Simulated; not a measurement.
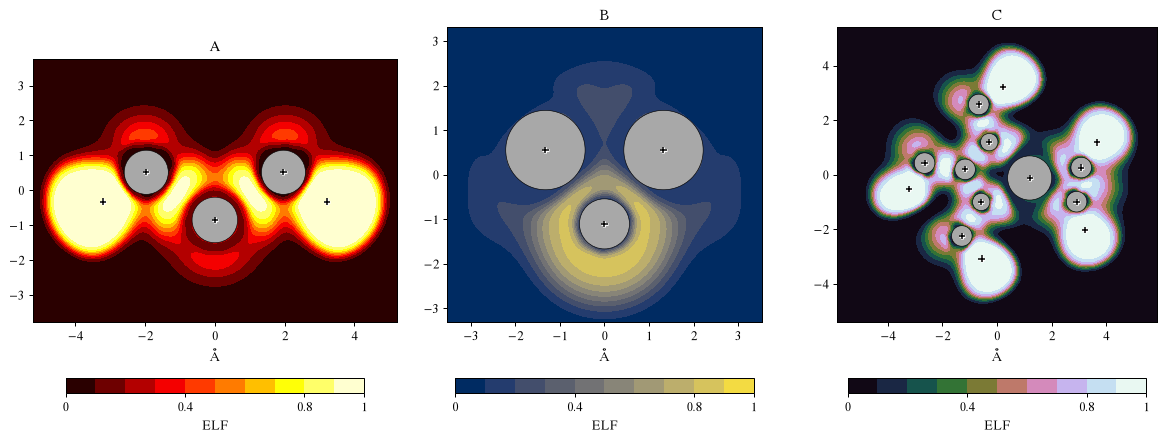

The electron localisation function of 3 systems, each on a plane through atoms (crosses mark nuclei in the plane; grey discs cover the cores).

Method: RKS PBE0-D4/def2-TZVP.

System 1: Cu2S, the molecular plane. Geometry: B3LYP-D4/def2-TZVP.

```xyz
3

Cu    0.5666    1.1860   -0.5766
Cu    0.1237   -0.6672    1.2648
S    -0.6903   -0.5188   -0.6882
```

System 2: C6H11CuN2 (Cu(amdMe)(C2H2)), the plane of atoms N2, Cu1 and C4. Geometry: r2SCAN-D4/def2-SVP.

```xyz
20

Cu   -0.8200   -1.4102   -0.0693
N     0.9507   -0.5299   -0.1540
C     2.3683   -0.6888   -0.2931
C     0.3704    0.6557    0.0315
C     1.1467    1.9417    0.0932
N    -0.9527    0.5551    0.1443
C    -1.8294    1.6735    0.3393
H     2.7955   -0.1034   -1.1340
H     2.6022   -1.7458   -0.4899
H     2.9354   -0.3998    0.6173
H     1.6510    2.1283   -0.8702
H     1.9376    1.8753    0.8582
H     0.5063    2.8035    0.3228
H    -2.8682    1.3143    0.3921
H    -1.7905    2.4140   -0.4863
H    -1.6366    2.2268    1.2820
C    -2.2737   -2.6749   -0.0528
C    -1.1871   -3.2959   -0.2221
H    -3.3481   -2.5725    0.0628
H    -0.5576   -4.1672   -0.3722
```

System 3: GeH8Si2 (Ge(SiH3)2H2), the plane of atoms Si2, Ge1 and Si6. Geometry: PBE-D4/def2-SVP.

```json
{"atom": "Ge", "x (Å)": "-0.8091", "y (Å)": "0.0323", "z (Å)": "-0.5748"}
{"atom": "Si", "x (Å)": "-0.8347", "y (Å)": "-0.0267", "z (Å)": "1.8183"}
{"atom": "H", "x (Å)": "-0.1538", "y (Å)": "-1.2795", "z (Å)": "2.3008"}
{"atom": "H", "x (Å)": "-2.2429", "y (Å)": "-0.0038", "z (Å)": "2.3497"}
{"atom": "H", "x (Å)": "-0.0912", "y (Å)": "1.1640", "z (Å)": "2.3621"}
{"atom": "Si", "x (Å)": "1.4430", "y (Å)": "0.0024", "z (Å)": "-1.3862"}
{"atom": "H", "x (Å)": "2.1355", "y (Å)": "-1.2471", "z (Å)": "-0.9114"}
{"atom": "H", "x (Å)": "2.1886", "y (Å)": "1.1968", "z (Å)": "-0.8536"}
{"atom": "H", "x (Å)": "1.4815", "y (Å)": "0.0370", "z (Å)": "-2.8905"}
{"atom": "H", "x (Å)": "-1.5303", "y (Å)": "1.3151", "z (Å)": "-1.0760"}
{"atom": "H", "x (Å)": "-1.5865", "y (Å)": "-1.1905", "z (Å)": "-1.1383"}
```

> Match each panel to its system.

Panel A is system 3, GeH8Si2: the plane holds Ge, Si and H. Si–Ge (2.39 Å): the ELF peaks at about 0.95 between the atoms; a covalent bond. Panel B is system 1, Cu2S: the plane holds Cu and S. Cu–S (2.12 Å): the ELF peaks at about 0.75 in the valence shell of S, 0.8 Å from its nucleus, and is about 0.45 at the midpoint. Panel C is system 2, C6H11CuN2: the plane holds Cu, N, C and H. C–C (1.26 Å): the ELF peaks at about 0.85 between the atoms; a short, multiple covalent bond.

Time and hardware: 3 timed runs behind this (PBE0-D4/def2-TZVP single point; inputs of 3 to 20 atoms) took 2.5 to 14 s of wall time each, on 4 threads of Arm Neoverse V1 or Arm Neoverse V2. Launch command of the longest: `dft run in.yaml --threads 4 --pin off --events-out ev --progress --plain --max-ram 4787MiB`. The hosts were shared, so the times are rough. The program was a development build.
